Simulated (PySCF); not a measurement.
C8H10Si (SMILES [SiH3]C1=C/C=C\C=C/C=C\1)

Input file:

```
{"job": {"kind": "nmr", "xc": "PBE0", "basis": "pcSseg-1", "pop": false}, "charge": 0, "multiplicity": 1}
Si     3.045078     0.174008     0.148284
C      1.150297     0.137834     0.067488
C      0.502393     1.301166     0.228205
C     -0.889667     1.749007     0.244978
C     -2.084850     1.168643     0.104869
C     -2.545116    -0.196117    -0.131987
C     -1.933473    -1.370661    -0.296003
C     -0.539714    -1.812639    -0.311740
C      0.650613    -1.226115    -0.170767
H      3.513644     1.538755     0.385399
H      3.583583    -0.330324    -1.118939
H      3.490455    -0.706920     1.232628
H      1.155842     2.153524     0.390567
H     -0.936987     2.820596     0.414799
H     -2.926117     1.850481     0.180947
H     -3.628410    -0.237677    -0.181464
H     -2.603223    -2.209416    -0.456869
H     -0.488126    -2.884162    -0.481369
H      1.483779    -1.919982    -0.249026
```

Command:

```sh
OMP_NUM_THREADS=1 python ens_run.py task.json out
```

Geometry: GFN2-xTB.

Computed with PySCF 2.14.0, PBE0/pcSseg-1, SCF density, gas phase, non-relativistic.

What can the converged electron density and electron localisation function tell about the bonding?

C–C (1.33 Å): ρ at the midpoint is about 2.3 e/Å³; the ELF peaks at about 0.95 between the atoms; a short, multiple covalent bond.
C–Si (1.90 Å): ρ is about 0.93 e/Å³ halfway; the ELF peaks at about 0.95 between the atoms; a covalent bond.
C–H (1.09 Å): ρ at the midpoint is about 2 e/Å³; the ELF climbs to about 1 towards the hydrogen, as it does in any bond to H; an ordinary covalent bond to hydrogen.
C–C (1.46 Å): the density is about 1.8 e/Å³ at the midpoint; the ELF peaks at about 0.95 between the atoms: a shared electron pair.

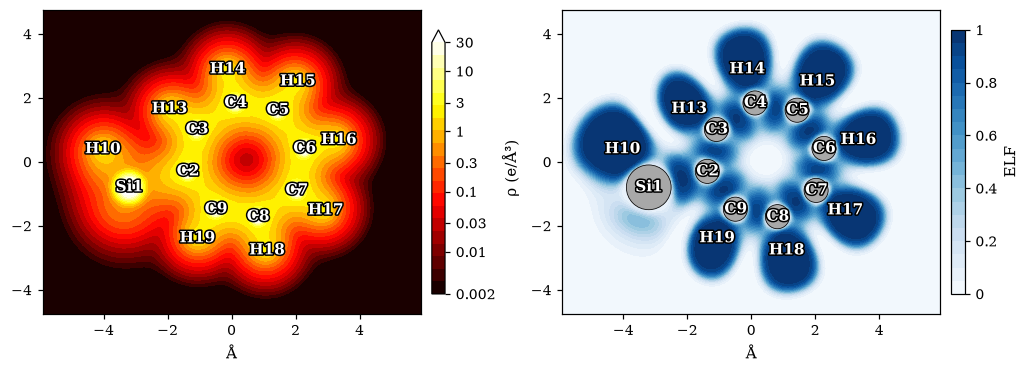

Computed electron density and electron localisation function on the plane of atoms Si1, C2 and C9, in this order. Grey discs cover the atomic cores in the ELF map. 

The PBE0/pcSseg-1 NMR shielding run behind this (19 atoms in its input) took 39 s on one thread of Intel Xeon Platinum 8581C, with a peak memory of 0.97 GiB. The host was shared with other jobs, which can slow a run.
